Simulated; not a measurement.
Geometry relaxation of ZrWO₄ (part 1 of 3)

The run: geometry relaxation of ZrWO₄ (P1, 12 atoms in the cell). Method and program: DFT PBE, scalar-relativistic, plane waves, PAW.

The structure was made by a generator, so it may or may not be a known phase. The run did not end well.

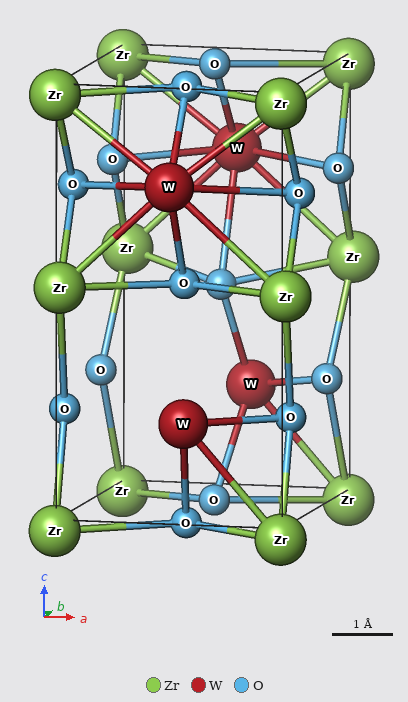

**Figure 1.** The structure as given in the input (ball-and-stick view of the cell of the calculation, seen slightly off an axis).

**Outcome**

```tsv
quantity	value
outcome	stopped at the time limit
space group (tolerance 0.01 Å)	P1 (1)
final cell	a = 3.802 Å, b = 6.319 Å, c = 8.004 Å, α = 89.69°, β = 90.24°, γ = 94.22°
hardware	1 thread of Intel Xeon (Granite Rapids), 12 GiB of memory available, shared host
wall time	6.2 min
peak memory	0.81 GiB
```

The run was cut off by its time limit, so the output is incomplete.

**Input**
```yaml
crystal:
  lattice:
    - [-3.8676489036, 0.0360443818, 0.0134708603]
    - [0.022036748, -0.0141788639, -6.4618965477]
    - [0.0720887637, -7.3747347007, -0.0173348169]
  atoms:
    - { symbol: Zr, position: [1.0167771859, -0.0073024996, 0.5332847462] }
    - { symbol: Zr, position: [0.9860425683, 0.0252478314, 0.9719880604] }
    - { symbol: W, position: [0.5043829479, -0.0181706181, 0.7740338488] }
    - { symbol: W, position: [0.5691398006, -0.0236867563, 0.2330631083] }
    - { symbol: O, position: [1.0079790525, 0.8016403037, 0.7534549898] }
    - { symbol: O, position: [0.9421843015, 0.8531322067, 0.2648047488] }
    - { symbol: O, position: [0.4622605261, 0.7936816419, 0.9825751804] }
    - { symbol: O, position: [0.4760560509, 0.841801215, 0.4730107802] }
    - { symbol: O, position: [1.0131395951, 0.2080610838, 0.7503203706] }
    - { symbol: O, position: [0.9852910195, 0.1740946558, 0.2388701771] }
    - { symbol: O, position: [0.5248410516, 0.1684509563, 0.9889115954] }
    - { symbol: O, position: [0.5119059, 0.1830499795, 0.535682394] }
basis:
  ecutwfc: 420
kpoints:
  mp_grid: { grid: [6, 4, 4] }
hamiltonian:
  xc: pbe
scf:
  occupations: { method: gaussian, width: 0.2 }
  lower_state_search: "off"
output:
  forces: true
  stress: true
  eigenvalues: true
relax:
  adjacent_minimum: "off"
  f_tol: 0.025
  max_steps: 60
  cell: { stress_tol: 0.25 }
```

Run as:
```bash
dft run input.yaml --threads 1 --pin off --max-ram 2560MiB --backend cpu --events-out ev --progress --plain --runs-dir out
```

**Log**
```
Engine: dft, x86_64-unknown-linux-gnu
Pseudopotentials: kind: paw
Pseudopotential: Zr, paw, valence charge 12, recommended cutoff 420 eV (normal), Zr.paw
Pseudopotential: W, paw, valence charge 14, recommended cutoff 420 eV (normal), W.paw
Pseudopotential: O, paw, valence charge 6, recommended cutoff 420 eV (normal), O.paw
Functional definition: PBE
  parameter kappa = 0.804
  parameter beta = 0.06672455060314922
  exchange = pbe_x(kappa = kappa, mu = beta*pi^2/3)
  correlation = pbe_c(beta = beta)
Crystal: 12 atoms, lattice volume = 184.292 Å³
Basis set: ecut = 420 eV, 3615 PW (Γ), exchange–correlation on 54×90×100 points (8 copies of the dense FFT grid, shifted against one another)
Bands: 62, of which v1, the nominal top of the filled ones, is band 50 counted from 1 (49 counted from 0)
Symmetry: 1 space group operations
Space group: P1 (ITA 1), of the structure as read, at distance tolerance 5.7e-5 Å
k-points: 52 of 96 (time reversal used)
Non-local potential: Zr, projectors of the file, l = 0: 3, l = 1: 2, l = 2: 2, l = 3: 2
Non-local potential: W, projectors of the file, l = 0: 3, l = 1: 2, l = 2: 2, l = 3: 1
Non-local potential: O, projectors of the file, l = 0: 2, l = 1: 2, l = 2: 1
PAW form: soft (Blöchl's): semilocal exchange-correlation on the pseudo side does not see the compensation charge
PAW one-centre angular grid: Zr, 590 points (default); XC on 64 Gauss nodes
PAW one-centre angular grid: W, 590 points (default); XC on 64 Gauss nodes
PAW one-centre angular grid: O, 110 points (default); XC on 64 Gauss nodes
Initial density: superposition of atomic densities (neutral atoms: chi_scale 0, normalization atom), corrected by the library's trained network
Initial wavefunctions: pseudopotential atomic-orbital guess
Functional: x = pbe(κ = 0.804, μ = 0.2195149727645171), c = pbe(β = 0.06672455060314922)
SCF iter   1: F=—  HF=-33673.536601 eV  |F-HF|=—  |Δ(HF+E_count)|=         —  Δρ=1.49e-2  dr2=6.37e-1  ethr=1.77e-3  ⟨swp⟩=6.6  Hψ=13585  notcnv=0
preconditioner: auto → LDOS  [metal: Δε(μ)=0.021 eV  Ē_g=13.541 eV  σ=0.200 eV  W_gap=0.06  n_scr=42 (ndim 8)  ℏωp=24.5 eV  f_vac=0.310  D(μ)=2.42/eV (n_scr^D=8)  β→1.0]
SCF iter   2: F=—  HF=-33673.528085 eV  |F-HF|=—  |Δ(HF+E_count)|=   8.52e-3  Δρ=1.58e-2  dr2=5.26e-1  ethr=6.37e-4  ⟨swp⟩=2.0  Hψ=5653  notcnv=0  defer=223
SCF iter   3: F=—  HF=-33673.444316 eV  |F-HF|=—  |Δ(HF+E_count)|=   8.38e-2  Δρ=4.31e-3  dr2=3.72e-2  ethr=5.26e-4  ⟨swp⟩=2.0  Hψ=4907  notcnv=0  defer=223
SCF iter   4: F=—  HF=-33673.438795 eV  |F-HF|=—  |Δ(HF+E_count)|=   5.52e-3  Δρ=9.73e-4  dr2=2.47e-3  ethr=3.72e-5  ⟨swp⟩=2.0  Hψ=5212  notcnv=0  defer=15
SCF iter   5: F=—  HF=-33673.438627 eV  |F-HF|=—  |Δ(HF+E_count)|=   1.68e-4  Δρ=4.86e-4  dr2=4.70e-4  ethr=2.47e-6  ⟨swp⟩=2.1  Hψ=4793  notcnv=0  defer=15
SCF iter   6: F=—  HF=-33673.438591 eV  |F-HF|=—  |Δ(HF+E_count)|=   3.64e-5  Δρ=1.88e-4  dr2=6.30e-5  ethr=4.70e-7  ⟨swp⟩=2.0  Hψ=4564  notcnv=0  defer=15
SCF iter   7: F=—  HF=-33673.438662 eV  |F-HF|=—  |Δ(HF+E_count)|=   7.14e-5  Δρ=6.23e-5  dr2=7.45e-6  ethr=6.30e-8  ⟨swp⟩=2.0  Hψ=4500  notcnv=0  defer=15
SCF iter   8: F=—  HF=-33673.438662 eV  |F-HF|=—  |Δ(HF+E_count)|=   7.84e-8  Δρ=2.52e-5  dr2=1.09e-6  ethr=7.45e-9  ⟨swp⟩=2.0  Hψ=4632  notcnv=0  defer=15
SCF iter   9: F=—  HF=-33673.438662 eV  |F-HF|=—  |Δ(HF+E_count)|=   1.51e-8  Δρ=9.20e-6  dr2=1.35e-7  ethr=1.09e-9  ⟨swp⟩=2.0  Hψ=4743  notcnv=0  defer=15
SCF iter  10: F=-33673.438662 eV  HF=-33673.438662 eV  |F-HF|=2.34e-9  |Δ(HF+E_count)|=   1.75e-8  Δρ=2.81e-6  dr2=1.25e-8  ethr=1.00e-10  ⟨swp⟩=13.6  Hψ=15224  notcnv=0
SCF 1 converged in 10 iterations: F = -33673.438662 eV  dr2 = 1.25e-8
  greatest PAW one-centre occupation: 1.000 electrons in one spin orbital (limit 2), on the W atom at site 3 (counted from 0), in its partial waves of l = 0
relax step   1: F+E_penalty+E_count = -33673.43866185 eV  Δ(F+E_penalty+E_count) = +0.000e0 eV  max|allowed force component| = 7.597e0 eV/Å  Δτ_max = 0.0000 Å  P = +17.557 GPa  Ω = 184.292 Å³  (10 SCF iters, dr2 threshold 1.00e-7 eV, accepted)
Crystal: 12 atoms, lattice volume = 193.058 Å³
Basis set: ecut = 420 eV, 3801 PW (Γ), exchange–correlation on 54×90×100 points (8 copies of the dense FFT grid, shifted against one another)
Initial density: handed on by an earlier stage of this run
Initial wavefunctions: those handed on with the density
SCF iter   1: F=—  HF=-33679.057016 eV  |F-HF|=—  |Δ(HF+E_count)|=         —  Δρ=5.64e-2  dr2=2.23e1  ethr=3.10e-3  ⟨swp⟩=10.8  Hψ=15966  notcnv=0
preconditioner: auto → LDOS  [metal: Δε(μ)=0.179 eV  Ē_g=13.302 eV  σ=0.200 eV  W_gap=0.47  n_scr=42 (ndim 8)  ℏωp=23.9 eV  f_vac=0.314  D(μ)=2.26/eV (n_scr^D=8)  β→1.0]
SCF iter   2: F=—  HF=-33679.000962 eV  |F-HF|=—  |Δ(HF+E_count)|=   5.61e-2  Δρ=4.74e-2  dr2=1.50e1  ethr=3.10e-3  ⟨swp⟩=3.6  Hψ=6736  notcnv=0  defer=164
SCF iter   3: F=—  HF=-33677.531305 eV  |F-HF|=—  |Δ(HF+E_count)|=    1.47e0  Δρ=1.93e-2  dr2=1.32e0  ethr=3.10e-3  ⟨swp⟩=2.8  Hψ=7148  notcnv=0  defer=183
SCF iter   4: F=—  HF=-33677.339396 eV  |F-HF|=—  |Δ(HF+E_count)|=   1.92e-1  Δρ=6.10e-3  dr2=1.19e-1  ethr=1.32e-3  ⟨swp⟩=2.0  Hψ=4230  notcnv=0  defer=181
SCF iter   5: F=—  HF=-33677.324712 eV  |F-HF|=—  |Δ(HF+E_count)|=   1.47e-2  Δρ=2.82e-3  dr2=1.35e-2  ethr=1.19e-4  ⟨swp⟩=2.0  Hψ=4620  notcnv=0  defer=189
SCF iter   6: F=—  HF=-33677.323568 eV  |F-HF|=—  |Δ(HF+E_count)|=   1.14e-3  Δρ=9.79e-4  dr2=3.03e-3  ethr=1.35e-5  ⟨swp⟩=2.1  Hψ=4925  notcnv=0  defer=189
SCF iter   7: F=—  HF=-33677.323243 eV  |F-HF|=—  |Δ(HF+E_count)|=   3.25e-4  Δρ=2.88e-4  dr2=1.41e-4  ethr=3.03e-6  ⟨swp⟩=2.1  Hψ=4278  notcnv=0  defer=189
SCF iter   8: F=—  HF=-33677.323054 eV  |F-HF|=—  |Δ(HF+E_count)|=   1.89e-4  Δρ=1.32e-4  dr2=3.91e-5  ethr=1.41e-7  ⟨swp⟩=3.0  Hψ=7022  notcnv=0  defer=199
SCF iter   9: F=—  HF=-33677.323050 eV  |F-HF|=—  |Δ(HF+E_count)|=   3.86e-6  Δρ=4.70e-5  dr2=7.67e-6  ethr=3.91e-8  ⟨swp⟩=2.1  Hψ=4095  notcnv=0  defer=199
SCF iter  10: F=-33677.323050 eV  HF=-33677.323050 eV  |F-HF|=2.33e-7  |Δ(HF+E_count)|=   3.18e-7  Δρ=1.41e-5  dr2=3.34e-7  ethr=1.20e-9  ⟨swp⟩=14.4  Hψ=18582  notcnv=0
SCF 2 converged in 10 iterations: F = -33677.323050 eV  dr2 = 3.34e-7
relax step   2: F+E_penalty+E_count = -33677.32304986 eV  Δ(F+E_penalty+E_count) = -3.884e0 eV  max|allowed force component| = 2.428e0 eV/Å  Δτ_max = 0.1947 Å  P = +1.557 GPa  Ω = 193.058 Å³  energy of the carried Pulay correction = -2.872e-2 eV  (10 SCF iters, dr2 threshold 1.20e-6 eV, accepted)
Crystal: 12 atoms, lattice volume = 187.871 Å³
Basis set: ecut = 420 eV, 3681 PW (Γ), exchange–correlation on 54×90×100 points (8 copies of the dense FFT grid, shifted against one another)
SCF iter   1: F=—  HF=-33678.455210 eV  |F-HF|=—  |Δ(HF+E_count)|=         —  Δρ=2.97e-2  dr2=3.19e0  ethr=3.10e-3  ⟨swp⟩=11.2  Hψ=16024  notcnv=0
preconditioner: auto → LDOS  [metal: Δε(μ)=0.017 eV  Ē_g=13.240 eV  σ=0.200 eV  W_gap=0.05  n_scr=42 (ndim 8)  ℏωp=24.2 eV  f_vac=0.297  D(μ)=3.86/eV (n_scr^D=22)  β→1.0]
SCF iter   2: F=—  HF=-33678.268859 eV  |F-HF|=—  |Δ(HF+E_count)|=   1.86e-1  Δρ=1.95e-2  dr2=1.02e0  ethr=3.10e-3  ⟨swp⟩=2.8  Hψ=6121  notcnv=0  defer=158
SCF iter   3: F=—  HF=-33678.113192 eV  |F-HF|=—  |Δ(HF+E_count)|=   1.56e-1  Δρ=6.30e-3  dr2=7.77e-2  ethr=1.02e-3  ⟨swp⟩=2.0  Hψ=5601  notcnv=0  defer=158
SCF iter   4: F=—  HF=-33678.101044 eV  |F-HF|=—  |Δ(HF+E_count)|=   1.21e-2  Δρ=1.67e-3  dr2=6.21e-3  ethr=7.77e-5  ⟨swp⟩=2.0  Hψ=5082  notcnv=0  defer=153
SCF iter   5: F=—  HF=-33678.100479 eV  |F-HF|=—  |Δ(HF+E_count)|=   5.64e-4  Δρ=5.35e-4  dr2=5.84e-4  ethr=6.21e-6  ⟨swp⟩=2.0  Hψ=4686  notcnv=0  defer=153
SCF iter   6: F=—  HF=-33678.100247 eV  |F-HF|=—  |Δ(HF+E_count)|=   2.32e-4  Δρ=2.49e-4  dr2=1.09e-4  ethr=5.84e-7  ⟨swp⟩=2.2  Hψ=4662  notcnv=0  defer=153
SCF iter   7: F=—  HF=-33678.100245 eV  |F-HF|=—  |Δ(HF+E_count)|=   2.73e-6  Δρ=9.26e-5  dr2=1.72e-5  ethr=1.09e-7  ⟨swp⟩=2.0  Hψ=4539  notcnv=0  defer=153
SCF iter   8: F=—  HF=-33678.100244 eV  |F-HF|=—  |Δ(HF+E_count)|=   4.39e-7  Δρ=2.62e-5  dr2=1.21e-6  ethr=1.72e-8  ⟨swp⟩=2.0  Hψ=4493  notcnv=0  defer=153
SCF iter   9: F=-33678.100244 eV  HF=-33678.100244 eV  |F-HF|=7.42e-8  |Δ(HF+E_count)|=   7.97e-8  Δρ=9.86e-6  dr2=1.59e-7  ethr=1.20e-9  ⟨swp⟩=14.0  Hψ=15953  notcnv=0
SCF 3 converged in 9 iterations: F = -33678.100244 eV  dr2 = 1.59e-7
relax step   3: F+E_penalty+E_count = -33678.10024433 eV  Δ(F+E_penalty+E_count) = -7.772e-1 eV  max|allowed force component| = 8.489e-1 eV/Å  Δτ_max = 0.2000 Å  P = +0.352 GPa  Ω = 187.871 Å³  energy of the carried Pulay correction = -1.189e-2 eV  (9 SCF iters, dr2 threshold 1.20e-6 eV, accepted)
Crystal: 12 atoms, lattice volume = 191.394 Å³
Basis set: ecut = 420 eV, 3767 PW (Γ), exchange–correlation on 54×90×100 points (8 copies of the dense FFT grid, shifted against one another)
iter 1 solved again at ethr=1.65e-3 eV; its pass at ethr=3.10e-3 eV (dr2=1.65e0 eV) is discarded
SCF iter   1: F=—  HF=-33678.377271 eV  |F-HF|=—  |Δ(HF+E_count)|=         —  Δρ=2.20e-2  dr2=1.64e0  ethr=1.65e-3  ⟨swp⟩=1.0  Hψ=19306  notcnv=0
preconditioner: auto → LDOS  [metal: Δε(μ)=0.164 eV  Ē_g=13.251 eV  σ=0.200 eV  W_gap=0.44  n_scr=42 (ndim 8)  ℏωp=24.0 eV  f_vac=0.308  D(μ)=2.63/eV (n_scr^D=8)  β→1.0]
SCF iter   2: F=—  HF=-33678.326631 eV  |F-HF|=—  |Δ(HF+E_count)|=   5.06e-2  Δρ=1.35e-2  dr2=9.01e-1  ethr=1.64e-3  ⟨swp⟩=2.5  Hψ=5601  notcnv=0  defer=2
SCF iter   3: F=—  HF=-33678.229644 eV  |F-HF|=—  |Δ(HF+E_count)|=   9.70e-2  Δρ=4.36e-3  dr2=4.21e-2  ethr=9.01e-4  ⟨swp⟩=2.3  Hψ=4409  notcnv=0  defer=110
SCF iter   4: F=—  HF=-33678.225911 eV  |F-HF|=—  |Δ(HF+E_count)|=   3.73e-3  Δρ=1.39e-3  dr2=5.67e-3  ethr=4.21e-5  ⟨swp⟩=2.0  Hψ=4578  notcnv=0  defer=112
SCF iter   5: F=—  HF=-33678.225840 eV  |F-HF|=—  |Δ(HF+E_count)|=   7.14e-5  Δρ=4.80e-4  dr2=3.89e-4  ethr=5.67e-6  ⟨swp⟩=2.0  Hψ=4388  notcnv=0  defer=112
SCF iter   6: F=—  HF=-33678.225531 eV  |F-HF|=—  |Δ(HF+E_count)|=   3.09e-4  Δρ=1.78e-4  dr2=5.47e-5  ethr=3.89e-7  ⟨swp⟩=2.1  Hψ=4870  notcnv=0  defer=99
SCF iter   7: F=—  HF=-33678.225549 eV  |F-HF|=—  |Δ(HF+E_count)|=   1.87e-5  Δρ=7.77e-5  dr2=1.05e-5  ethr=5.47e-8  ⟨swp⟩=2.3  Hψ=5266  notcnv=0  defer=97
SCF iter   8: F=—  HF=-33678.225550 eV  |F-HF|=—  |Δ(HF+E_count)|=   3.53e-7  Δρ=2.62e-5  dr2=1.32e-6  ethr=1.05e-8  ⟨swp⟩=2.2  Hψ=4616  notcnv=0  defer=93
SCF iter   9: F=-33678.225550 eV  HF=-33678.225550 eV  |F-HF|=7.95e-8  |Δ(HF+E_count)|=   2.13e-8  Δρ=7.87e-6  dr2=1.38e-7  ethr=1.20e-9  ⟨swp⟩=12.9  Hψ=15097  notcnv=0
SCF 4 converged in 9 iterations: F = -33678.225550 eV  dr2 = 1.38e-7
relax step   4: F+E_penalty+E_count = -33678.22554954 eV  Δ(F+E_penalty+E_count) = -1.253e-1 eV  max|allowed force component| = 1.260e0 eV/Å  Δτ_max = 0.2000 Å  P = -0.056 GPa  Ω = 191.394 Å³  energy of the carried Pulay correction = -2.337e-2 eV  (9 SCF iters, dr2 threshold 1.20e-6 eV, accepted)
Crystal: 12 atoms, lattice volume = 190.761 Å³
Basis set: ecut = 420 eV, 3747 PW (Γ), exchange–correlation on 54×90×100 points (8 copies of the dense FFT grid, shifted against one another)
iter 1 solved again at ethr=3.16e-5 eV; its pass at ethr=3.10e-3 eV (dr2=3.16e-2 eV) is discarded
SCF iter   1: F=—  HF=-33678.365709 eV  |F-HF|=—  |Δ(HF+E_count)|=         —  Δρ=5.35e-3  dr2=3.17e-2  ethr=3.16e-5  ⟨swp⟩=2.0  Hψ=18256  notcnv=0
preconditioner: auto → LDOS  [metal: Δε(μ)=0.012 eV  Ē_g=13.250 eV  σ=0.200 eV  W_gap=0.03  n_scr=42 (ndim 8)  ℏωp=24.0 eV  f_vac=0.303  D(μ)=3.55/eV (n_scr^D=16)  β→1.0]
SCF iter   2: F=—  HF=-33678.369429 eV  |F-HF|=—  |Δ(HF+E_count)|=   3.72e-3  Δρ=4.91e-3  dr2=4.91e-2  ethr=3.16e-5  ⟨swp⟩=2.4  Hψ=5539  notcnv=0
SCF iter   3: F=—  HF=-33678.360959 eV  |F-HF|=—  |Δ(HF+E_count)|=   8.47e-3  Δρ=9.83e-4  dr2=1.69e-3  ethr=3.16e-5  ⟨swp⟩=2.0  Hψ=4742  notcnv=0
SCF iter   4: F=—  HF=-33678.360771 eV  |F-HF|=—  |Δ(HF+E_count)|=   1.89e-4  Δρ=3.23e-4  dr2=1.58e-4  ethr=1.69e-6  ⟨swp⟩=2.0  Hψ=4709  notcnv=0
SCF iter   5: F=—  HF=-33678.360340 eV  |F-HF|=—  |Δ(HF+E_count)|=   4.31e-4  Δρ=6.75e-5  dr2=6.09e-6  ethr=1.58e-7  ⟨swp⟩=2.7  Hψ=4871  notcnv=0
SCF iter   6: F=-33678.360341 eV  HF=-33678.360340 eV  |F-HF|=2.49e-7  |Δ(HF+E_count)|=   9.15e-7  Δρ=2.24e-5  dr2=6.34e-7  ethr=1.20e-9  ⟨swp⟩=10.3  Hψ=16347  notcnv=0
SCF 5 converged in 6 iterations: F = -33678.360341 eV  dr2 = 6.34e-7
relax step   5: F+E_penalty+E_count = -33678.36034066 eV  Δ(F+E_penalty+E_count) = -1.348e-1 eV  max|allowed force component| = 6.271e-1 eV/Å  Δτ_max = 0.0383 Å  P = -0.001 GPa  Ω = 190.761 Å³  energy of the carried Pulay correction = -2.132e-2 eV  (6 SCF iters, dr2 threshold 1.20e-6 eV, accepted)
Crystal: 12 atoms, lattice volume = 189.463 Å³
Basis set: ecut = 420 eV, 3721 PW (Γ), exchange–correlation on 54×90×100 points (8 copies of the dense FFT grid, shifted against one another)
iter 1 solved again at ethr=5.29e-4 eV; its pass at ethr=3.10e-3 eV (dr2=5.29e-1 eV) is discarded
```
